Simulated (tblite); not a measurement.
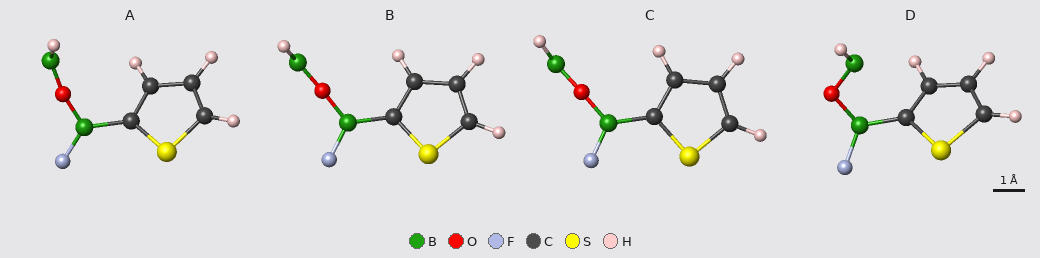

4 geometries from one relaxation of C4H4B2FOS (multiplicity 2), in shuffled order. A ball-and-stick model, seen face on.

Theory: GFN2-xTB geometry optimisation, gas phase (tblite 0.8.0). 

Order the frames from highest to lowest energy.

D, A, B, C. They are steps 0, 22, 39, 95, at +261.0 kJ/mol, +30.8 kJ/mol, +9.66 kJ/mol relative to the last. An H atom moves most after the best rigid fit: 1.70 Å. By element the largest moves are H 1.70 Å, B 1.45 Å, F 0.86 Å, S 0.75 Å, C 0.67 Å, O 0.38 Å. Near-neighbour distances that change, for instance: B–O 1.453 → 1.249 Å, C–S 1.873 → 1.718 Å, C–S 1.872 → 1.748 Å, B–O 1.463 → 1.344 Å. Among the angles between lasting bonds that change: B–O–B 108.8° → 175.1°, O–B–H 119.8° → 135.3°, S–C–H 127.6° → 119.5°. The energy falls by 261.0 kJ/mol in 95 geometry steps. The run took 0.57 s on 1 thread of Arm Neoverse V2, on a shared host.
